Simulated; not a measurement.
**Ga2P2H: 8 runs along one coordinate**

System: Ga2P2H (slab, 10 atoms in the cell).
Method: DFT PBE+D3(BJ), scalar-relativistic, plane waves, PAW, PAW set soft_1, no spin polarisation.

The 8 runs differ only in the geometry, by a shift of atoms along one path in a fixed cell. The shift s is measured from run 5: H9 moves along the Cartesian direction (0.00, 0.00, 1.00), and H10 with it in fixed proportion.

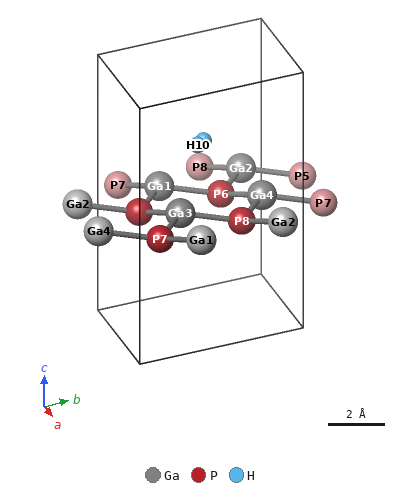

Figure 1. The structure of run 5 (ball-and-stick view of the cell of the calculation, with the vacuum cut short, seen slightly off an axis; neighbours outside the cell are drawn fainter; atoms are numbered from 1 in the order of the input).

### Input of run 5
```yaml
crystal:
  lattice:
    - [7.7624158695, 0.0, 0.0]
    - [-3.8812079347, 6.7224493377, 0.0]
    - [0.0, 0.0, 18.3968054313]
  atoms:
    - { symbol: Ga, position: [0.1666666667, 0.3333333333, 0.2389983113] }
    - { symbol: Ga, position: [0.1666666667, 0.8333333333, 0.2389983113] }
    - { symbol: Ga, position: [0.6666666667, 0.3333333333, 0.2389983113] }
    - { symbol: Ga, position: [0.6666666667, 0.8333333333, 0.2389983113] }
    - { symbol: P, position: [0.3333333333, 0.1666666667, 0.2174290539] }
    - { symbol: P, position: [0.3333333333, 0.6666666667, 0.2174290539] }
    - { symbol: P, position: [0.8333333333, 0.1666666667, 0.2174290539] }
    - { symbol: P, position: [0.8333333333, 0.6666666667, 0.2174290539] }
    - { symbol: H, position: [0.475827263, 0.524172737, 0.3504307014] }
    - { symbol: H, position: [0.524172737, 0.475827263, 0.3504307014] }
basis:
  ecutwfc: 420
kpoints:
  mp_grid: { grid: [6, 6, 1] }
hamiltonian:
  xc: pbe
  pseudopotentials: { kind: paw, paw: { folder: soft_1 } }
  dispersion: d3bj
scf:
  occupations: { method: gaussian, width: 0.05 }
output:
  forces: true
  eigenvalues: true
efield:
  axis: 3
  dipole_correction: true
  ramp_width: 0.04
```

Command:
```bash
dft run input.yaml --threads 1 --pin off --max-ram 3072MiB --backend cpu --events-out ev --progress --plain --runs-dir out
```

Run 6 differs from it as follows:
```diff
-    - { symbol: H, position: [0.475827263, 0.524172737, 0.3504307014] }
-    - { symbol: H, position: [0.524172737, 0.475827263, 0.3504307014] }
+    - { symbol: H, position: [0.475827263, 0.524172737, 0.3803271963] }
+    - { symbol: H, position: [0.524172737, 0.475827263, 0.3803271963] }
```

### Results, with one run withheld

```csv
run,shift s of H9 (Å),"free energy per atom, from the lowest run given (meV)",gap on the mesh (eV),force along the path (eV/Å)
1,−1.2800,136.29,1.84,1.501
2,−0.9600,90.14,1.83,1.334
3,−0.6400,52.86,1.82,0.983
4,−0.3200,27.27,1.80,0.626
5,0.0000,11.96,1.79,0.347
6,0.5500,?,?,?
7,0.9500,0.00,1.77,0.002
8,1.5500,1.05,1.76,−0.027
```

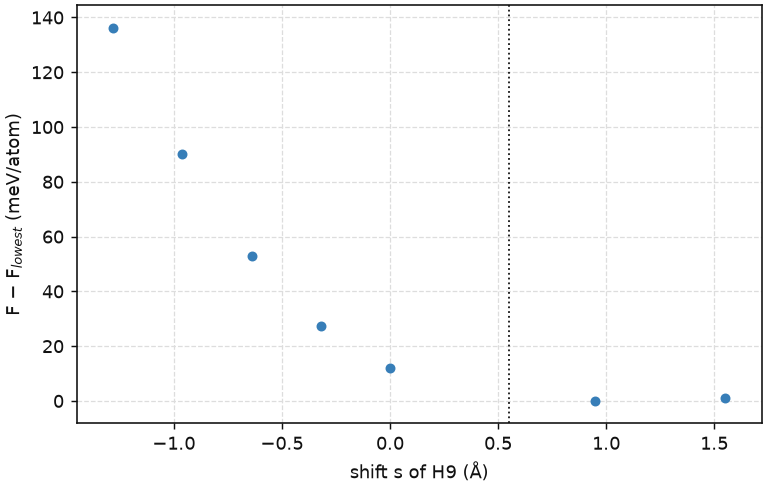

Figure 2. Free energy per atom of the runs given; the dotted line marks run 6.

Fit the runs given and predict run 6.

A cubic polynomial in the coordinate, fitted to the 7 runs given, misses them by at most 1.52 meV per atom. With x = s + 0.1000, it reads F = 16.297 − 44.771 x + 37.461 x² − 9.6063 x³ (meV per atom). At run 6 it gives 0.38 meV per atom, and the run itself gives 1.36. The slope of the fit gives a force −dF/ds of 0.082 eV/Å along the path (summed over the atoms that move), and the printed forces give 0.078 eV/Å. The fit has its minimum at s = 0.8309 Å. So low a polynomial doesn't follow these energies more closely. The gap on the mesh goes, without turning, from 1.84 eV in run 1 to 1.76 eV in run 8; run 6 has 1.77 eV. These are gaps of this functional on this mesh, which can miss the band edges; they aren't the measured gap.

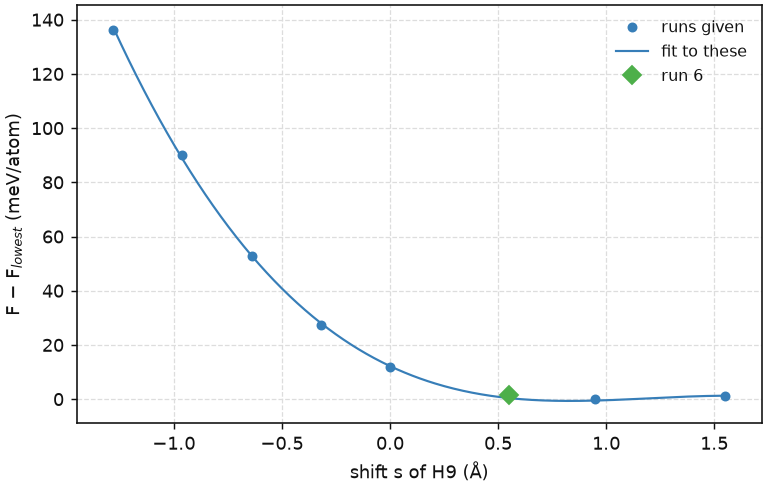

Figure 3. The fit and the withheld run.

### Output, shortened to warnings, some set-up lines, iterations and results (run 6)
```
Basis set: ecut = 420 eV, 18751 PW (Γ), exchange–correlation on 108×108×250 points (8 copies of the dense FFT grid, shifted against one another)
Symmetry: 2 space group operations
k-points: 13 of 36 (time reversal used)
[...]
SCF iter   1: F=—  HF=-18190.055627 eV  |F-HF|=—  |Δ(HF+E_count)|=         —  Δρ=2.73e-2  dr2=8.94e0  ethr=3.10e-3  p=-0.000 e·Å  D=-8.54e-7 V/Å  ΔV_dip=0.00 eV  …
SCF iter   2: F=—  HF=-18187.751836 eV  |F-HF|=—  |Δ(HF+E_count)|=    2.30e0  Δρ=1.22e-2  dr2=1.50e0  ethr=3.10e-3  p=0.413 e·Å  D=7.78e-2 V/Å  ΔV_dip=-1.43 eV  …
SCF iter   3: F=—  HF=-18187.471805 eV  |F-HF|=—  |Δ(HF+E_count)|=   2.80e-1  Δρ=5.11e-3  dr2=4.32e-1  ethr=2.03e-3  p=0.069 e·Å  D=1.31e-2 V/Å  ΔV_dip=-0.24 eV  …
SCF iter   4: F=—  HF=-18187.375841 eV  |F-HF|=—  |Δ(HF+E_count)|=   9.60e-2  Δρ=1.33e-3  dr2=1.59e-2  ethr=5.83e-4  p=0.248 e·Å  D=4.68e-2 V/Å  ΔV_dip=-0.86 eV  …
SCF iter   5: F=—  HF=-18187.377012 eV  |F-HF|=—  |Δ(HF+E_count)|=   1.17e-3  Δρ=5.14e-4  dr2=1.43e-3  ethr=2.15e-5  p=0.231 e·Å  D=4.36e-2 V/Å  ΔV_dip=-0.80 eV  …
SCF iter   6: F=—  HF=-18187.377311 eV  |F-HF|=—  |Δ(HF+E_count)|=   2.98e-4  Δρ=1.27e-4  dr2=1.21e-4  ethr=1.94e-6  p=0.239 e·Å  D=4.50e-2 V/Å  ΔV_dip=-0.83 eV  …
SCF iter   7: F=—  HF=-18187.377308 eV  |F-HF|=—  |Δ(HF+E_count)|=   2.43e-6  Δρ=2.72e-5  dr2=5.75e-6  ethr=1.63e-7  p=0.238 e·Å  D=4.49e-2 V/Å  ΔV_dip=-0.83 eV  …
SCF iter   8: F=—  HF=-18187.377243 eV  |F-HF|=—  |Δ(HF+E_count)|=   6.53e-5  Δρ=8.56e-6  dr2=9.47e-7  ethr=7.77e-9  p=0.238 e·Å  D=4.49e-2 V/Å  ΔV_dip=-0.83 eV  …
SCF iter   9: F=—  HF=-18187.377243 eV  |F-HF|=—  |Δ(HF+E_count)|=   3.32e-7  Δρ=4.08e-6  dr2=2.97e-7  ethr=1.28e-9  p=0.238 e·Å  D=4.49e-2 V/Å  ΔV_dip=-0.83 eV  …
SCF iter  10: F=-18187.377243 eV  HF=-18187.377243 eV  |F-HF|=4.70e-9  |Δ(HF+E_count)|=   8.98e-8  Δρ=8.53e-7  dr2=6.16e-9  ethr=1.35e-10  p=0.238 e·Å  D=4.49e-2 V/Å  …
SCF 1 converged in 10 iterations: F = -18187.377243 eV  dr2 = 6.16e-9
SCF converged after 10 iterations
Free energy (F): -18187.377243 eV
Harris-Foulkes:  -18187.377243 eV  (|F-HF|=4.70e-9)
Internal energy: -18187.377243 eV  (E = F + TS)
E sigma→0 (E₀):  -18187.377243 eV
Fermi energy:    -2.328482 eV
Dipole field:    D = 0.044895 V/Å  (p = 0.238179 e·Å, saw-weighted, corrected)
Work function:   Φ+ = 4.0408 eV   Φ− = 4.8668 eV
Levels:          The Fermi level and band energies are counted from a zero that moves with the ramp; work functions are not
--- Per-component energies (eV) ---
  E_band       = -965.208411
  E_kinetic    = 743.700701
  E_local      = -29194.352790  (includes V_loc(G=0)·N_el)
  E_nonlocal   = -243.432885
  E_hartree    = 14930.560804
  E_xc         = -558.799629
  E_vxc        = -484.918879  (∫ρ·V_xc dr)
  E_paw        = -10194.922400  (= ΣΔE_a)
  E_vpaw       = -1651.116209  (= ΣTr[D̂ρ^β])
  E_aug_tail   = -0.003441  (compensation charges beyond the density's cutoff)
  E_efield     = 0.005347  (sawtooth field / dipole correction)
  E_vefield    = 3.793297  (∫n·V_field dr)
  E_ewald      = 6330.974004
  E_disp       = -1.106955  (pairwise vdW)
  E_smearing   = -0.000000  (= −TS)
  E_closure    = -0.000000  (closes the sum)
  Σ components = -18187.377243   (vs F -18187.377243, Δ=0.00e0)
--- Forces (eV/Å), atoms counted from 1 ---
  atom   1  Ga     0.00084481    -0.01040171    -0.01709426
  atom   2  Ga    -0.00940575     0.00543041    -0.00748735
  atom   3  Ga     0.00368103    -0.00212524    -0.02792171
  atom   4  Ga     0.00943055     0.00446923    -0.01709426
  atom   5  P      0.00391912    -0.00501734    -0.00900076
  atom   6  P      0.00229513    -0.00132509     0.00411472
  atom   7  P     -0.00149057     0.00086058     0.00526168
  atom   8  P      0.00630471    -0.00088539    -0.00900076
  atom   9  H     -4.21401689     2.43296379     0.03734054
  atom  10  H      4.19843753    -2.42396904     0.04093522
  max |Σ_I F_I| component: 5.30e-5 eV/Å
```

Cost: 8 timed runs behind this (PBE+D3(BJ) single point; inputs of 10 atoms) took 56 to 64 s of wall time each (median 58 s), on one thread of Arm Neoverse V2. The hosts were shared, so the times are rough. The program was a development build.
